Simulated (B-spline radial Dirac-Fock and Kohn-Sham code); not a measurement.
Einsteinium in charge state +1 (Es⁺) ([Rn] 5f11 7s1). Method: Dirac–Fock ΔSCF energies in intermediate coupling of the two holes, Coulomb rates, valence shells as spectators (computed with a B-spline radial code).

Predict the main features of the following plot. The Auger multiplet of an L2 hole with both final holes in M45, broadened by 9.0 eV full width. Kinetic energies count from the vacuum level; very weak lines are left out. Lines are named by their largest jj component, which in light atoms can differ from the customary names.

The strongest line is L2-M4M5 J=4 at 16.746 keV (67 % of the multiplet), followed by L2-M4M4 J=2 at 16.509 keV (18 %), L2-M4M5 J=3 at 16.767 keV (8.3 %), L2-M4M4 J=0 at 16.476 keV (1.7 %). The lines shown span 16.48 keV to 17.01 keV.

The result:

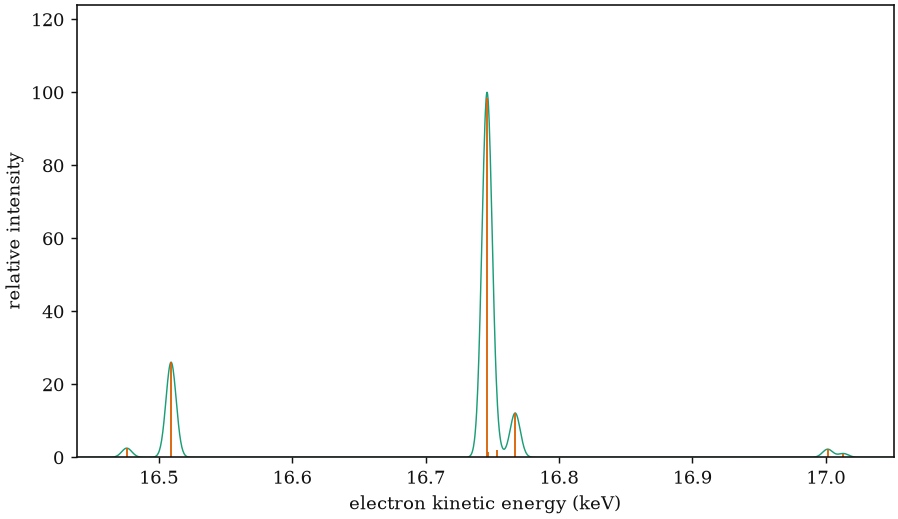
